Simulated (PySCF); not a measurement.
**Run report: Si₂F₆, geometry relaxation**

System: Si₂F₆, SMILES F[Si](F)(F)[Si](F)(F)F.
Method: PBE0/pcSseg-1 tight geometry optimisation and Hessian, gas phase (PySCF 2.14.0).

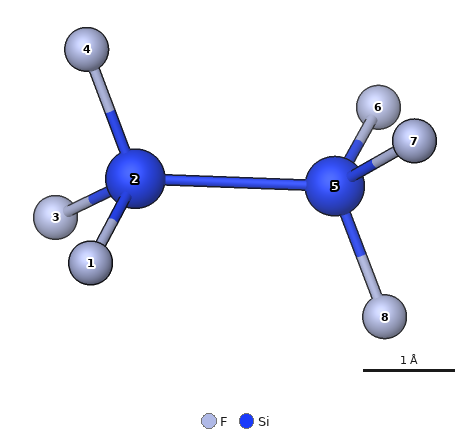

Figure 1. The input geometry (ball-and-stick view, seen at a tilt; atoms are numbered from 1 in the order of the input).

The input:
```
{"job": {"xc": "PBE0", "basis": "pcSseg-1", "grid": 2, "temperatures": [250, 350], "kind": "geom"}, "charge": 0, "multiplicity": 1}
F      1.863508    -0.582091    -1.207995
Si     1.125065    -0.011795     0.070574
F      1.677912    -0.892440     1.263951
F      1.780485     1.410738     0.299023
Si    -1.115740     0.021238    -0.095106
F     -1.856933     0.518435     1.212113
F     -1.671967     0.962545    -1.239638
F     -1.766101    -1.388980    -0.401183
```

The first line tells a small driver script what to run in PySCF; the rest is the geometry in Å.

Run as:
```bash
OMP_NUM_THREADS=1 python <driver script> task.json out
```

Output:
```
step   0  E = -32042.5971033 eV  max force = 1.93715
step   1  E = -32042.7370515 eV  max force = 0.78329
step   2  E = -32042.8236873 eV  max force = 0.06336
step   3  E = -32042.8236297 eV  max force = 0.05304
step   4  E = -32042.8240424 eV  max force = 0.01898
step   5  E = -32042.8239878 eV  max force = 0.02730
step   6  E = -32042.8240676 eV  max force = 0.01040
step   7  E = -32042.8240681 eV  max force = 0.01145
step   8  E = -32042.8240710 eV  max force = 0.00957
step   9  E = -32042.8240710 eV  max force = 0.00957
harmonic wavenumbers (cm-1): 30.9 95.8 106.4 188.7 190.9 214.0 291.4 294.8 321.5 326.2 388.1 538.4 798.9 899.7 963.7 965.0 974.2 975.5
```

Trajectory as extended XYZ (Å, eV, eV/Å), 10 frames, from step=0 to step=9:
```
8
Properties=species:S:1:pos:R:3:forces:R:3 step=0 energy=-32042.59710
F     1.8635   -0.5821   -1.2080   -0.2663  -0.2712  -0.6874
Si    1.1251   -0.0118    0.0706    1.9371  -0.0233   0.1500
F     1.6779   -0.8924    1.2640   -0.3666  -0.4311   0.5515
F     1.7805    1.4107    0.2990   -0.3062   0.7135   0.0572
Si   -1.1157    0.0212   -0.0951   -1.9257   0.0279  -0.1678
F    -1.8569    0.5184    1.2121    0.2595   0.2320   0.6986
F    -1.6720    0.9625   -1.2396    0.3614   0.4677  -0.5169
F    -1.7661   -1.3890   -0.4012    0.3069  -0.7154  -0.0852
8
Properties=species:S:1:pos:R:3:forces:R:3 step=1 energy=-32042.73705
F     1.7500   -0.6117   -1.2910    0.2340   0.1499   0.3693
Si    1.1602   -0.0112    0.0722   -0.7833  -0.0301  -0.0506
F     1.5463   -0.9383    1.3215    0.2923   0.2580  -0.3036
F     1.6638    1.4929    0.2958    0.2686  -0.3815  -0.0170
Si   -1.1498    0.0214   -0.0997    0.7488  -0.0109   0.1031
F    -1.7430    0.5381    1.2962   -0.2220  -0.1032  -0.3811
F    -1.5456    1.0181   -1.2899   -0.2864  -0.2709   0.2564
F    -1.6457   -1.4716   -0.4034   -0.2520   0.3886   0.0236
8
Properties=species:S:1:pos:R:3:forces:R:3 step=2 energy=-32042.82369
F     1.8057   -0.5471   -1.2816   -0.0132  -0.0042   0.0318
Si    1.1564   -0.0129    0.0739    0.0634   0.0181  -0.0167
F     1.6168   -0.9639    1.2674    0.0045  -0.0013  -0.0012
F     1.7190    1.4523    0.3558    0.0080  -0.0123  -0.0119
Si   -1.1483    0.0211   -0.0965   -0.0535   0.0140  -0.0218
F    -1.7987    0.5870    1.2450    0.0057  -0.0154  -0.0163
F    -1.6047    0.9504   -1.3096    0.0047  -0.0199   0.0160
F    -1.7100   -1.4492   -0.3525   -0.0195   0.0209   0.0202
8
Properties=species:S:1:pos:R:3:forces:R:3 step=3 energy=-32042.82363
F     1.8073   -0.5847   -1.2628    0.0121  -0.0126  -0.0430
Si    1.1588   -0.0093    0.0737   -0.0066  -0.0293   0.0065
F     1.6162   -0.9302    1.2909   -0.0008  -0.0089   0.0297
F     1.7280    1.4588    0.3155    0.0158   0.0335  -0.0018
Si   -1.1491    0.0204   -0.0991    0.0031   0.0044   0.0165
F    -1.8001    0.5414    1.2587   -0.0061   0.0415   0.0270
F    -1.6077    0.9802   -1.2850   -0.0120   0.0244  -0.0258
F    -1.7172   -1.4390   -0.3901   -0.0055  -0.0530  -0.0091
8
Properties=species:S:1:pos:R:3:forces:R:3 step=4 energy=-32042.82404
F     1.8093   -0.5604   -1.2739    0.0022  -0.0124  -0.0091
Si    1.1596   -0.0099    0.0735   -0.0054  -0.0190   0.0117
F     1.6154   -0.9506    1.2774   -0.0015   0.0101  -0.0050
F     1.7279    1.4553    0.3405    0.0028   0.0047  -0.0077
Si   -1.1500    0.0201   -0.0993   -0.0015  -0.0003   0.0171
F    -1.7988    0.5673    1.2502    0.0036   0.0151   0.0022
F    -1.6093    0.9613   -1.3006   -0.0016   0.0036  -0.0123
F    -1.7178   -1.4454   -0.3661    0.0015  -0.0018   0.0031
8
Properties=species:S:1:pos:R:3:forces:R:3 step=5 energy=-32042.82399
F     1.8077   -0.5660   -1.2729   -0.0073  -0.0112   0.0082
Si    1.1585   -0.0127    0.0741    0.0082   0.0273  -0.0176
F     1.6185   -0.9464    1.2808    0.0026  -0.0128   0.0132
F     1.7240    1.4551    0.3349    0.0048  -0.0066  -0.0084
Si   -1.1503    0.0206   -0.0971    0.0016   0.0042  -0.0197
F    -1.8006    0.5662    1.2521   -0.0001  -0.0009   0.0020
F    -1.6080    0.9661   -1.2964    0.0017  -0.0066   0.0021
F    -1.7135   -1.4451   -0.3739   -0.0114   0.0066   0.0202
8
Properties=species:S:1:pos:R:3:forces:R:3 step=6 energy=-32042.82407
F     1.8087   -0.5586   -1.2752   -0.0043  -0.0071   0.0030
Si    1.1592   -0.0109    0.0738    0.0021   0.0006  -0.0035
F     1.6175   -0.9531    1.2752   -0.0004   0.0032   0.0030
F     1.7255    1.4550    0.3434    0.0022  -0.0071  -0.0104
Si   -1.1502    0.0206   -0.0983   -0.0012   0.0016  -0.0032
F    -1.7997    0.5710    1.2496    0.0030   0.0104  -0.0025
F    -1.6080    0.9594   -1.3027    0.0018  -0.0056   0.0045
F    -1.7167   -1.4458   -0.3641   -0.0032   0.0040   0.0091
8
Properties=species:S:1:pos:R:3:forces:R:3 step=7 energy=-32042.82407
F     1.8088   -0.5613   -1.2740   -0.0014  -0.0115  -0.0024
Si    1.1593   -0.0108    0.0737   -0.0020  -0.0056   0.0008
F     1.6167   -0.9501    1.2778   -0.0001   0.0029   0.0011
F     1.7262    1.4551    0.3397    0.0042   0.0020  -0.0077
Si   -1.1501    0.0202   -0.0986    0.0006   0.0034   0.0067
F    -1.7996    0.5679    1.2504    0.0030   0.0094   0.0017
F    -1.6086    0.9622   -1.2998   -0.0008  -0.0004  -0.0080
F    -1.7166   -1.4455   -0.3675   -0.0034  -0.0002   0.0078
8
Properties=species:S:1:pos:R:3:forces:R:3 step=8 energy=-32042.82407
F     1.8087   -0.5602   -1.2745   -0.0029  -0.0096   0.0002
Si    1.1592   -0.0109    0.0738    0.0000  -0.0020  -0.0015
F     1.6172   -0.9513    1.2767   -0.0003   0.0025   0.0023
F     1.7258    1.4550    0.3412    0.0035  -0.0020  -0.0089
Si   -1.1501    0.0204   -0.0984   -0.0001   0.0020   0.0014
F    -1.7997    0.5693    1.2501    0.0029   0.0096  -0.0003
F    -1.6083    0.9610   -1.3011    0.0003  -0.0024  -0.0022
F    -1.7166   -1.4456   -0.3661   -0.0036   0.0019   0.0090
8
Properties=species:S:1:pos:R:3:forces:R:3 step=9 energy=-32042.82407
F     1.8087   -0.5602   -1.2745   -0.0029  -0.0096   0.0002
Si    1.1592   -0.0109    0.0738    0.0000  -0.0020  -0.0015
F     1.6172   -0.9513    1.2767   -0.0003   0.0025   0.0023
F     1.7258    1.4550    0.3412    0.0035  -0.0020  -0.0089
Si   -1.1501    0.0204   -0.0984   -0.0001   0.0020   0.0014
F    -1.7997    0.5693    1.2501    0.0029   0.0096  -0.0003
F    -1.6083    0.9610   -1.3011    0.0003  -0.0024  -0.0022
F    -1.7166   -1.4456   -0.3661   -0.0036   0.0019   0.0090
```

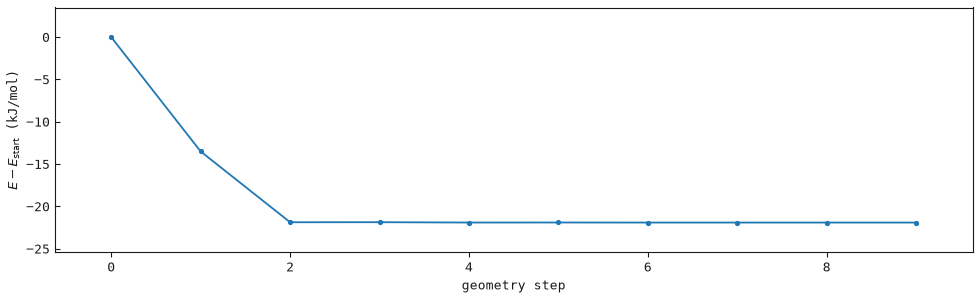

Figure 2. Progress of the relaxation, step by step (steps are counted from 0).

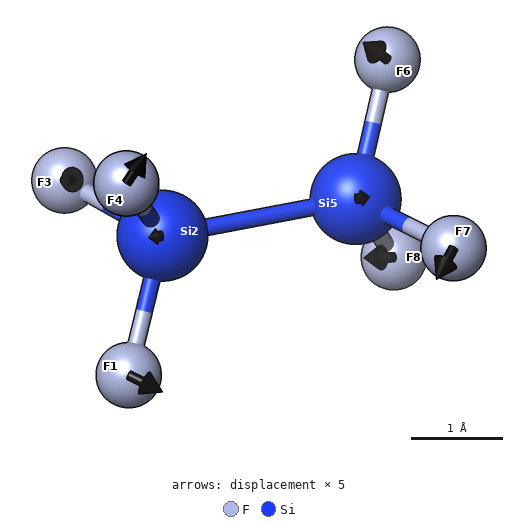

Figure 3. The starting structure with the displacements as black arrows, magnified 5 times (ball-and-stick view, seen at a tilt). The two geometries are laid on each other by the best rigid fit. The energy falls by 21.9 kJ/mol in 9 geometry steps. Largest force component: 1.9 eV/Å at the start, 0.0096 eV/Å at the end. The atom that moves furthest after the best rigid fit is F1 (0.089 Å). Largest moves by element: F 0.089 Å, Si 0.035 Å. Among the contacts that change: Si2–Si5 2.247 → 2.316 Å, F1–Si2 1.583 → 1.594 Å. Among the angles that change: F6–Si5–F7 104.2° → 108.5°, F6–Si5–F8 104.3° → 108.3°, Si2–Si5–F6 114.2° → 110.4°. (Atoms are counted from 1 in the order of the input.)

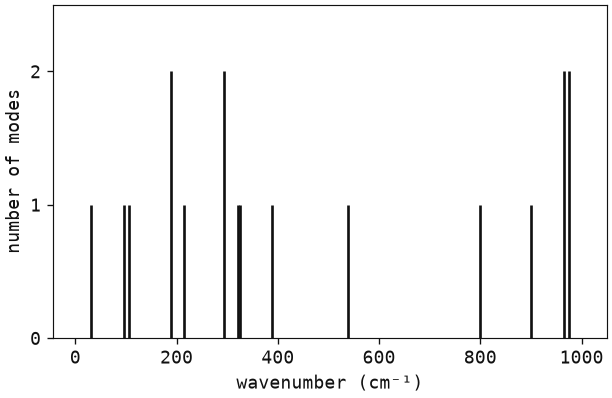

Figure 4. Harmonic vibrational wavenumbers from the force constants; neighbouring modes closer than 4 cm⁻¹ are counted in one stick. 18 modes from 31 to 976 cm⁻¹, none imaginary.

Results in brief:

```csv
quantity,value
outcome,converged
"wavenumbers, lowest and highest",31 and 976 cm⁻¹
hardware,"1 CPU thread, shared host"
wall time,6.5 min
peak memory,0.65 GiB
```

Hardware: one thread of AMD EPYC 9R45. The machine was shared with other jobs.
